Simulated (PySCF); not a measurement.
**NMR shielding calculation, with input and output: CH16ClF2N3O2Si6**

System: CH16ClF2N3O2Si6.
Method: GIAO WP04/6-31G* NMR shielding, non-relativistic, gas phase (PySCF 2.14.0).

The geometry comes from this level: GFN2-xTB. Figures and captions count atoms from 1; the log counts them from 0 in places.

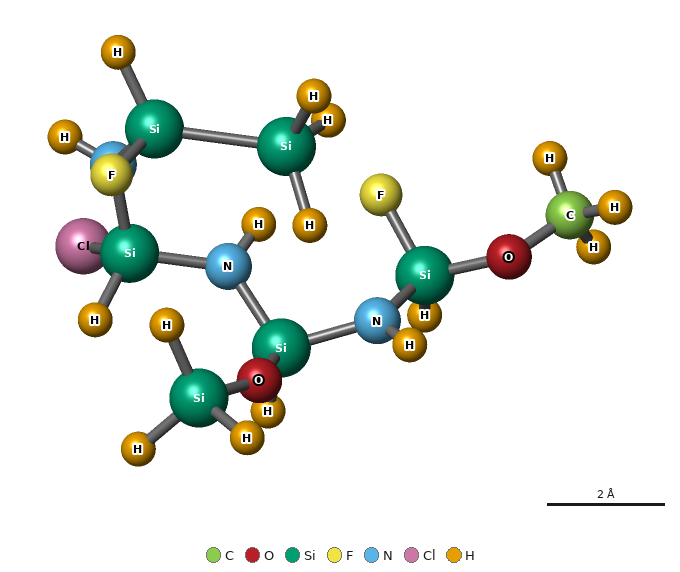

The input geometry (ball-and-stick view, seen at a tilt).

Input
```
{"job": {"xc": "WP04", "basis": "6-31G*", "kind": "nmr", "pop": false}, "charge": 0, "multiplicity": 1}
C     -4.401901     2.453458    -0.945418
O     -3.445648     1.452610    -1.148554
Si    -2.851025     0.413189    -0.075820
F     -2.178784     1.226174     1.151655
N     -1.643097    -0.417977    -0.937946
Si    -0.601618    -1.589169    -0.223230
N      0.172165    -0.836317     1.112028
Si     1.525987    -1.390870     2.014307
Cl     0.967212    -1.961119     3.862927
N      2.587244    -0.051423     2.226180
Si     3.153668     1.059679     1.010176
F      4.265913     0.243168     0.145980
Si     1.537149     1.851729    -0.421624
O      0.460977    -1.996957    -1.364586
Si     1.910906    -2.524352    -1.861975
H     -4.124322     3.093747    -0.106789
H     -5.378962     2.011125    -0.741077
H     -4.458545     3.050048    -1.855798
H     -3.834244    -0.407749     0.610349
H     -1.698234    -0.407520    -1.939803
H     -1.312261    -2.808716     0.162927
H     -0.320969    -0.046007     1.491221
H      2.098533    -2.545557     1.337443
H      3.117236    -0.063449     3.083112
H      4.022478     1.955721     1.778518
H      2.105024     3.015428    -1.134363
H      0.366144     2.368265     0.291564
H      1.129870     0.904855    -1.461604
H      2.945318    -1.586687    -1.439244
H      2.115930    -3.856887    -1.290472
H      1.755833    -2.578953    -3.315453
```

The first line tells a small driver script what to run in PySCF; the rest is the geometry in Å.

Launch command:
```bash
OMP_NUM_THREADS=1 python <driver script> task.json out
```

Output
```
coarse grid: 29904 points
cycle   1  E = -2793.7054971094  dE =  1.924e+00  |g| = 2.018e+00  |ddm| = 5.428e+00
cycle   2  E = -2792.1805293388  dE =  1.525e+00  |g| = 3.409e+00  |ddm| = 4.552e+00
cycle   3  E = -2794.4541224086  dE = -2.274e+00  |g| = 2.923e-01  |ddm| = 3.354e+00
cycle   4  E = -2794.4673017242  dE = -1.318e-02  |g| = 1.747e-01  |ddm| = 4.053e-01
cycle   5  E = -2794.4731172235  dE = -5.815e-03  |g| = 3.788e-02  |ddm| = 1.558e-01
cycle   6  E = -2794.4734739426  dE = -3.567e-04  |g| = 8.745e-03  |ddm| = 5.173e-02
cycle   7  E = -2794.4734935441  dE = -1.960e-05  |g| = 2.429e-03  |ddm| = 1.206e-02
cycle   8  E = -2794.4734947326  dE = -1.188e-06  |g| = 7.354e-04  |ddm| = 2.785e-03
final grid: 259064 points
cycle   9  E = -2794.2473067025  dE = -4.366e-05  |g| = 1.106e-02  |ddm| = 4.269e-02
cycle  10  E = -2794.2472671194  dE =  3.958e-05  |g| = 1.758e-02  |ddm| = 2.331e-02
cycle  11  E = -2794.2473337519  dE = -6.663e-05  |g| = 1.521e-03  |ddm| = 1.486e-02
cycle  12  E = -2794.2473343021  dE = -5.502e-07  |g| = 2.696e-04  |ddm| = 1.537e-03
cycle  13  E = -2794.2473343166  dE = -1.457e-08  |g| = 9.585e-05  |ddm| = 2.958e-04
cycle  14  E = -2794.2473343182  dE = -1.609e-09  |g| = 3.489e-05  |ddm| = 9.462e-05
cycle  15  E = -2794.2473343185  dE = -2.465e-10  |g| = 5.912e-06  |ddm| = 3.489e-05
```

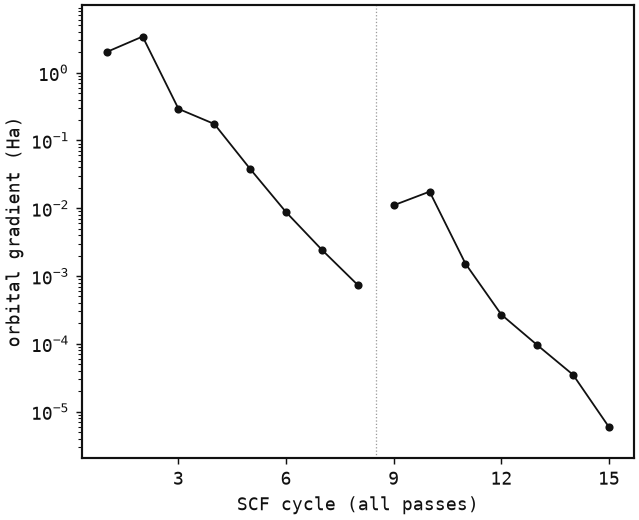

Convergence of the self-consistent field: orbital gradient against the SCF cycle. The dotted line marks the change from a coarse to the final integration grid. The first 8 cycles use a coarse grid, the final grid takes over at cycle 9, and the field converges after 15 cycles in all.

```
converged SCF energy = -2794.2473343185

GIAO shielding tensors (ppm)
atom      isotropic    diamagn.    paramagn.     s11        s22        s33       span
  0 C      136.513     238.418    -101.905    111.830    115.371    182.339     70.509
  1 O      301.277     401.586    -100.309    251.305    312.528    339.998     88.692
  2 Si     441.842     883.789    -441.946    419.745    437.763    468.019     48.274
  3 F      339.518     480.985    -141.467    306.584    316.072    395.896     89.312
  4 N      219.505     331.950    -112.445    192.589    212.935    252.992     60.403
  5 Si     440.678     886.379    -445.701    426.039    441.202    454.791     28.751
  6 N      206.983     339.580    -132.596    191.104    196.560    233.287     42.183
  7 Si     426.460     883.959    -457.499    399.416    429.865    450.100     50.685
  8 Cl     920.581    1151.140    -230.560    831.505    893.551   1036.686    205.180
  9 N      196.916     323.672    -126.756    163.910    196.403    230.435     66.525
 10 Si     401.260     879.771    -478.512    363.299    400.672    439.808     76.510
 11 F      346.540     471.147    -124.607    277.779    360.826    401.016    123.236
 12 Si     482.659     888.908    -406.249    472.863    485.272    489.842     16.979
 13 O      294.731     402.717    -107.985    266.450    298.460    319.283     52.833
 14 Si     438.998     883.407    -444.409    412.468    418.378    486.147     73.678
 15 H       28.913      28.262       0.651     24.083     27.577     35.079     10.996
 16 H       29.030      24.893       4.137     24.675     26.695     35.720     11.045
 17 H       29.069      27.153       1.915     24.926     26.869     35.410     10.483
 18 H       28.052      32.051      -3.999     24.236     25.725     34.195      9.959
 19 H       31.899      35.838      -3.939     24.569     30.781     40.348     15.780
 20 H       27.831      33.188      -5.357     24.340     25.402     33.750      9.410
 21 H       31.376      43.646     -12.271     24.294     29.900     39.933     15.639
 22 H       27.687      34.026      -6.339     23.904     26.655     32.501      8.597
 23 H       31.090      26.462       4.628     23.444     30.016     39.809     16.365
 24 H       27.774      28.249      -0.475     24.245     25.053     34.022      9.777
 25 H       29.492      32.211      -2.719     25.947     27.170     35.359      9.412
 26 H       29.396      38.697      -9.301     25.629     29.170     33.390      7.760
 27 H       29.061      41.065     -12.004     26.014     28.369     32.799      6.785
 28 H       27.871      35.414      -7.543     23.085     28.630     31.898      8.813
 29 H       28.110      30.765      -2.655     24.822     26.156     33.352      8.530
 30 H       28.211      31.211      -3.001     24.298     26.241     34.093      9.795
```

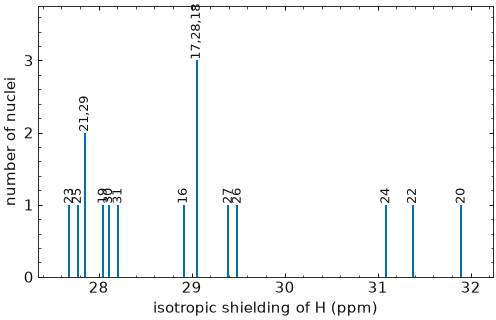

Isotropic shieldings of the hydrogen nuclei in this fixed geometry, labelled by atom number; shielding grows to the right, so chemical shift grows to the left. The least shielded is H23 (27.7 ppm), the most shielded H20 (31.9 ppm).

Key numbers

```tsv
quantity	value
outcome	converged
total energy	−2794.247334 hartree
HOMO	−8.81 eV
LUMO	−1.78 eV
dipole moment	3.00 D
isotropic shielding, C	136.5 ppm
isotropic shielding, O	294.7 to 301.3 ppm
isotropic shielding, Si	401.3 to 482.7 ppm
isotropic shielding, F	339.5 to 346.5 ppm
isotropic shielding, N	196.9 to 219.5 ppm
hardware	1 CPU thread, shared host
wall time	2.2 min
peak memory	1.8 GiB
```

Hardware used: one thread of Arm Neoverse V1. The machine was shared with other jobs.
